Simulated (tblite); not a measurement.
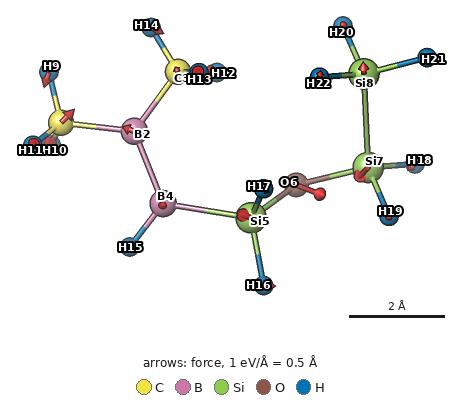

Starting geometry of C2H14B2OSi3 with the computed forces as red arrows. The picture is a ball-and-stick view, seen face on.

Computed with GFN2-xTB geometry optimisation, gas phase in tblite. 

Question: Is this structure relaxed? If not, where do the atoms go?

Answer: It isn't relaxed: the largest force vector, on the O atom, is 2.81 eV/Å. The final displacements have little in common with the starting forces (cosine between the two patterns 0.16). An H atom moves most after the best rigid fit: 2.92 Å. Largest moves by element: H 2.92 Å, C 1.56 Å, Si 1.14 Å, B 1.09 Å, O 0.89 Å. Some distances before and after: Si–Si 2.764 → 3.198 Å, O–Si 1.719 → 1.617 Å, O–Si 1.717 → 1.637 Å, Si–Si 2.238 → 2.302 Å. Bond angles that change, for instance: Si–O–Si 107.1° → 158.8°, B–Si–H 106.7° → 115.5°, O–Si–H 111.9° → 103.4°. Among other motions, groups turn about O–Si by about 120°, O–Si by about 110°, B–B by about 90°. After 210 geometry steps the energy has fallen by 1.420 eV. The run took 2.1 s on 1 thread of Arm Neoverse V2, on a shared host.
